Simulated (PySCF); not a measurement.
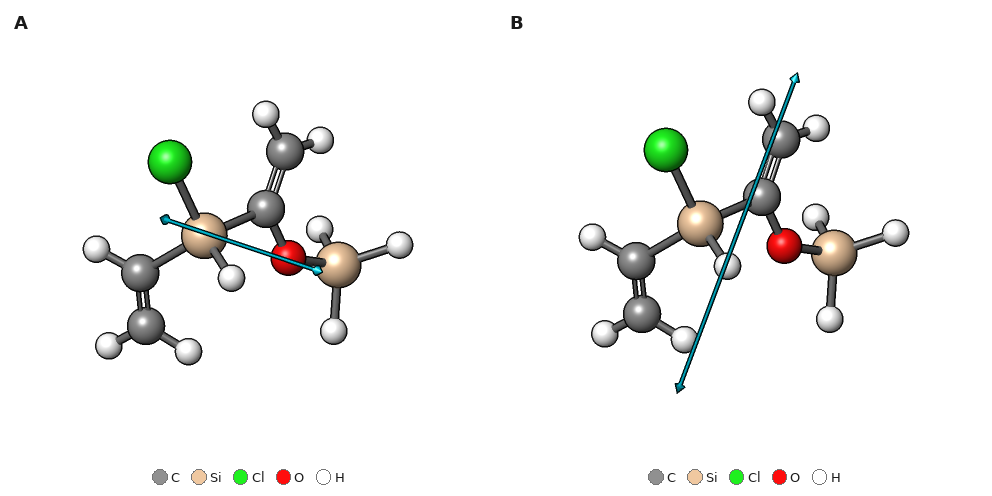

The double arrows show the directions of two transition dipoles from the ground state (lengths mean nothing). The geometry was computed by an optimisation with GFN2-xTB. No frequency run is at hand to confirm it as a minimum. Level of theory: TDDFT ωB97X-D/def2-SVPD, vertical, gas phase, core orbitals frozen in the response (PySCF 2.14.0).

One belongs to singlet state 6 and one to singlet state 7. Which is which?

A: state 6, 7.10 eV (175 nm), oscillator strength 0.028, mainly HOMO → LUMO+3 (weight 0.69).
B: state 7, 7.22 eV (172 nm), oscillator strength 0.11, of mixed character, with the largest part HOMO−1 → LUMO+2 (weight 0.36).

The geometry is semi-empirical. Around Si such bond lengths and angles can be off by a tenth of an ångström or more and by several degrees, and values that hang on the shape move with them.

Time and hardware: the TDDFT wB97X-D/def2-SVPD run behind this (17 atoms in its input) needed 79 s (wall time) on one thread of Arm Neoverse V2, with a peak memory of 1.1 GiB. The host was shared with other jobs.
